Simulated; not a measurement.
# C$_{6}$H$_{10}$ (SMILES C#CC(C)CC): what the fields show

The calculation's input:

```
crystal:
  periodic: [false, false, false]
  atoms:
    - { symbol: C, position_ang: [2.2847, -0.351, -1.3793] }
    - { symbol: C, position_ang: [1.4476, -0.4324, -0.5153] }
    - { symbol: C, position_ang: [0.4255, -0.5324, 0.54] }
    - { symbol: C, position_ang: [0.5105, 0.6751, 1.48] }
    - { symbol: C, position_ang: [-0.9842, -0.7222, -0.06] }
    - { symbol: C, position_ang: [-1.4675, 0.4532, -0.9158] }
    - { symbol: H, position_ang: [3.0191, -0.2793, -2.1378] }
    - { symbol: H, position_ang: [0.6572, -1.4402, 1.1384] }
    - { symbol: H, position_ang: [-0.2911, 0.6214, 2.2472] }
    - { symbol: H, position_ang: [1.4906, 0.6779, 2.0038] }
    - { symbol: H, position_ang: [0.4129, 1.6291, 0.9194] }
    - { symbol: H, position_ang: [-0.99, -1.6419, -0.6856] }
    - { symbol: H, position_ang: [-1.7126, -0.885, 0.7641] }
    - { symbol: H, position_ang: [-0.7516, 0.6662, -1.7371] }
    - { symbol: H, position_ang: [-2.4495, 0.1985, -1.3672] }
    - { symbol: H, position_ang: [-1.6015, 1.3629, -0.2948] }
basis:
  gaussian:
    orbitals: def2-SVP
hamiltonian:
  xc: pbe
output:
  orbitals: {}
```

Launched as:

```sh
python energy_c6h10.py
```

Method: SCF PBE, Gaussian basis.

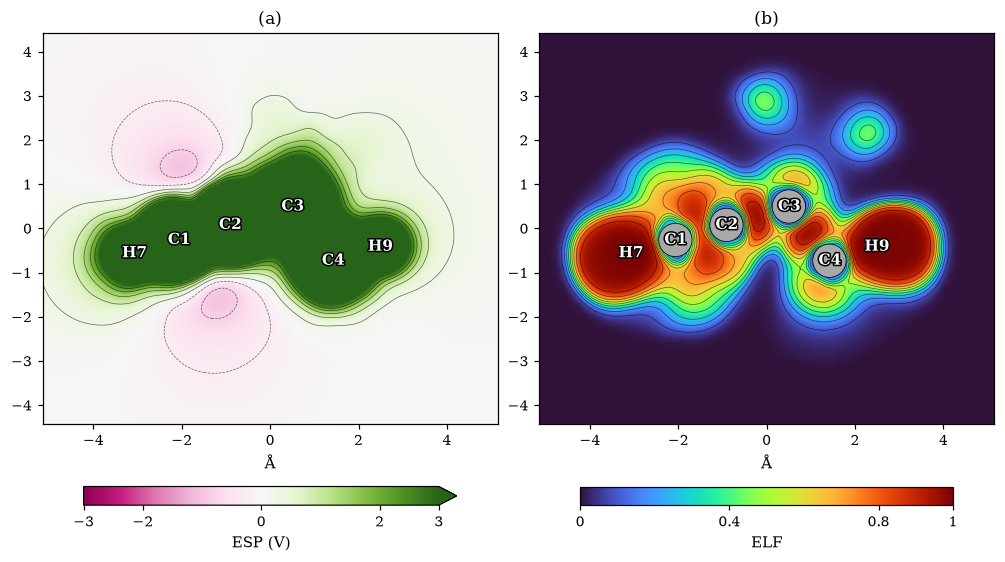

Figure 1. (a) molecular electrostatic potential; (b) electron localisation function on the plane of atoms C2, C3 and C4. Grey discs cover the atomic cores in the ELF map.

**Describe what can be read from this map.**

Atoms in the plane: C and H.
C–C (1.21 Å): the ELF peaks at about 0.80 between the atoms: a short, multiple covalent bond.
C–H (1.06 Å): the ELF climbs to about 1 towards the hydrogen, as it does in any bond to H (an ordinary covalent bond to hydrogen).
In this plane, outside the dense part of the molecule, the potential is most negative (−1.0 V) near C1.

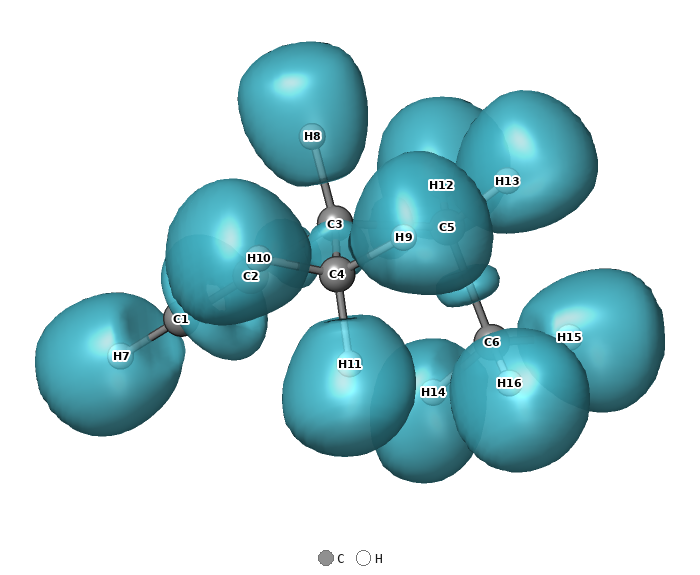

Figure 2. Isosurface of the electron localisation function at 0.85 (cyan), seen from one side. Only the valence region is drawn (cores and ρ < 0.01 e/Å³ removed).

**Identify the bonds, lone pairs and shells in this picture.**

The surface consists of five regions between bonded C–C atoms (shared pairs) and ten regions around hydrogen nuclei.

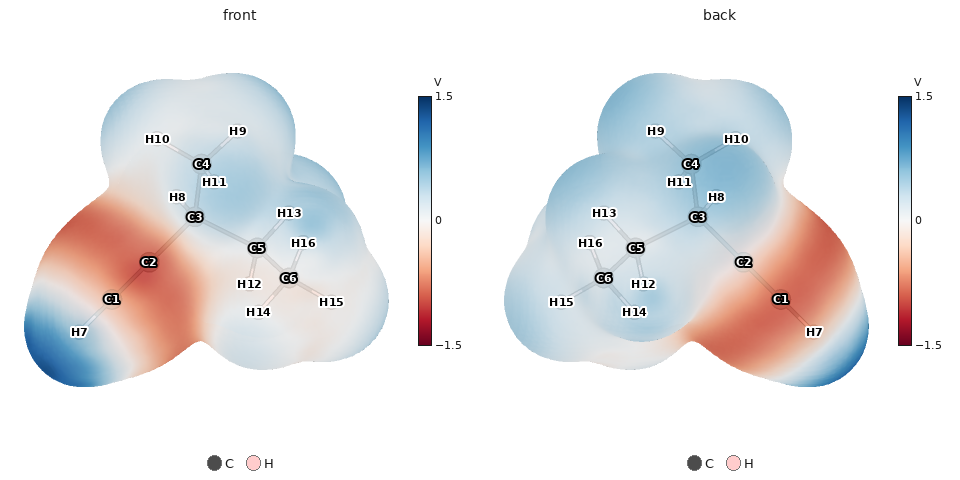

Figure 3. The electrostatic potential painted on the density surface at 0.002 e/bohr³, seen from the front and from behind; the colour scale runs from red (negative) to blue (positive).

**Which sites attract a positive test charge, and which a negative one?**

A positive charge is drawn to the negative regions and a negative charge to the positive ones. The most negative region (about −0.9 V) lies over C1 and C2, the most positive (about +1.2 V) over H7.

Cost: the run behind this (16 atoms in its input) needed 4.4 s of wall time on one thread of Arm Neoverse V2. The host was shared, so the time is rough. The program was a development build.
